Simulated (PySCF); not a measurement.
The calculation's input:

```
{"job": {"kind": "nmr", "xc": "PBE0", "basis": "pcSseg-1"}, "charge": 0, "multiplicity": 1}
C     -1.298785     1.643999     0.217093
Si    -2.163950     0.007293    -0.211498
O     -1.303766    -1.319055     0.125293
B     -0.200032    -1.896094     0.589375
B      1.066037    -0.983138     1.235781
O      1.903201    -0.315061     0.449001
Si     2.389001     0.168461    -1.006899
H     -0.380266     1.766462    -0.352475
H     -1.030950     1.684667     1.270984
H     -1.931839     2.501236     0.006956
H     -3.379590    -0.165837     0.588901
H     -2.392274    -0.096102    -1.656233
H     -0.177946    -3.080920     0.487896
H      1.273463    -0.859881     2.400856
H      1.602201    -0.399542    -2.107828
H      3.781832    -0.268985    -1.077295
H      2.236667     1.624526    -0.969817
```

Command:

```sh
OMP_NUM_THREADS=1 python probes_run.py task.json out
```

Geometry: GFN2-xTB.

Method: PBE0/pcSseg-1, SCF density, gas phase, non-relativistic (PySCF).

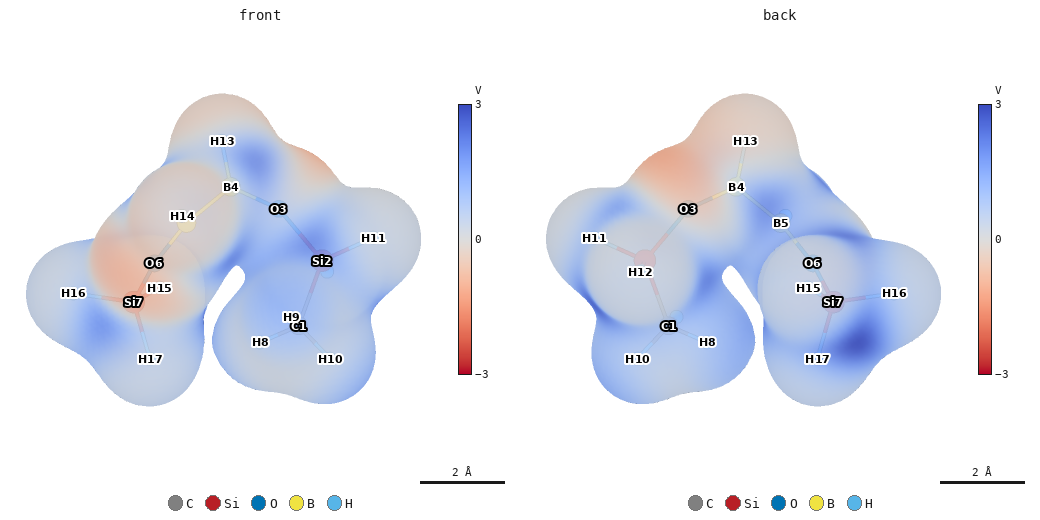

CH$_{10}$B$_{2}$O$_{2}$Si$_{2}$. The molecular electrostatic potential painted on the density surface at 0.004 e/bohr³, seen from the front and from behind; the colour scale runs from red (negative) to blue (positive).

Question: Describe the electrostatic potential map.

Answer: The most negative region (about −1.1 V) lies over O3, the most positive (about +2.5 V) over Si2 and Si7. O3 is a likely acceptor of a hydrogen bond.

Question: How polar is the molecule by this calculation?

Answer: Its dipole moment is 1.93 D.

Timing: the PBE0/pcSseg-1 NMR shielding run behind this (17 atoms in its input) took 35 s on one thread of Arm Neoverse V1, with a peak memory of 0.88 GiB. The host was shared with other jobs.
